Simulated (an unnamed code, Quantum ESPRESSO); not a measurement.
# Are band offsets transitive? AlAs, GaAs and MgS

How the rows were computed: Quantum ESPRESSO 7.5, LDA with GBRV files. Each pair is a 5 + 5 layer (110) superlattice with atoms on ideal cubic sites at the pair's mean lattice constant; bulk valence tops are placed on the mean potential of each half. An offset X/Y is the valence top of Y less that of X.

| interface | a (Å) | valence offset (eV) |
| --- | --- | --- |
| AlAs/GaAs | 5.625 | +0.491 |
| GaAs/MgS | 5.61 | −2.126 |

**Question.** What is the offset AlAs/MgS, computed at a = 5.601 Å?

**Fit.** If offsets were properties of the bulk crystals alone, they would add: +0.491 + (−2.126) = −1.635 eV.

**The withheld run.** −1.810 eV; the sum misses by +0.175 eV. The rule fails by more than 0.15 eV here. The three lattice constants differ by up to 0.4 %, so strain shifts of the valence tops enter the miss along with interface dipoles.

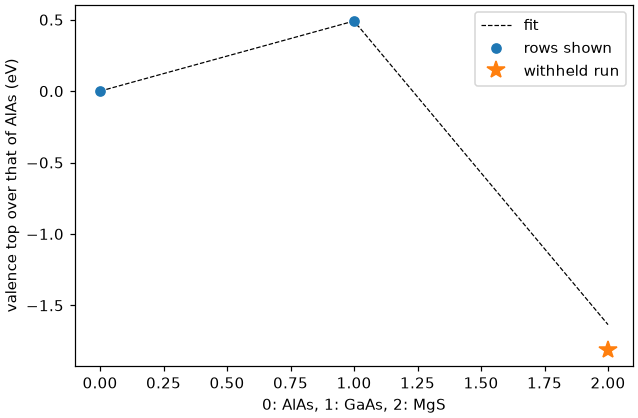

The rows shown, the fit and the withheld run.

Caveats: No interface relaxation, no spin-orbit coupling, thickness untested.

Wall times in the study that this comes from, which may hold more runs than are used here (LDA), on shared hosts:

| program | run | formula | atoms | k-mesh | cutoff | hardware | runs | wall time |
| --- | --- | --- | --- | --- | --- | --- | --- | --- |
| Quantum ESPRESSO's pw.x | SCF | AlAs; GaAs; AlGaAs2 | 4 to 20 | 6×8×1 to 6×8×8 | 40 Ry | 4 MPI ranks of AMD EPYC 7R32 (Zen 2) | 3 | 6.8 s to 7.3 min each |
| Quantum ESPRESSO's pw.x | bands at fixed density | AlAs; GaAs | 4 | – | 40 Ry | 4 MPI ranks of AMD EPYC 7R32 (Zen 2) | 2 | 9.3 to 17 s each |
| Quantum ESPRESSO's average.x | – | AlAs; GaAs; AlGaAs2 | 4 to 20 | – | – | 1 thread of AMD EPYC 7R32 (Zen 2) | 3 | 0.73 to 1.2 s each |
| Quantum ESPRESSO's pw.x | SCF | GaAs; MgS; MgGaAsS | 4 to 20 | 6×8×1 to 6×8×8 | 40 Ry | 4 MPI ranks of Intel Xeon 6975P-C (Granite Rapids) | 3 | 13 s to 12 min each |
| Quantum ESPRESSO's pw.x | bands at fixed density | GaAs; MgS | 4 | – | 40 Ry | 4 MPI ranks of Intel Xeon 6975P-C (Granite Rapids) | 2 | 15 to 21 s each |
| Quantum ESPRESSO's average.x | – | GaAs; MgS; MgGaAsS | 4 to 20 | – | – | 1 thread of Intel Xeon 6975P-C (Granite Rapids) | 3 | 0.73 to 1.1 s each |
| Quantum ESPRESSO's pw.x | SCF | AlAs; MgS; MgAlAsS | 4 to 20 | 6×8×1 to 6×8×8 | 40 Ry | 4 MPI ranks of Intel Xeon Platinum 8223CL at 3.00GHz (Skylake/Cascade Lake) | 3 | 7.9 s to 5.1 min each |
| Quantum ESPRESSO's pw.x | bands at fixed density | AlAs; MgS | 4 | – | 40 Ry | 4 MPI ranks of Intel Xeon Platinum 8223CL at 3.00GHz (Skylake/Cascade Lake) | 2 | 11 to 13 s each |
| Quantum ESPRESSO's average.x | – | AlAs; MgS; MgAlAsS | 4 to 20 | – | – | 1 thread of Intel Xeon Platinum 8223CL at 3.00GHz (Skylake/Cascade Lake) | 3 | 0.72 to 1.1 s each |

Each time is that of one step. Some steps read the files of earlier runs, which need not all be listed here.
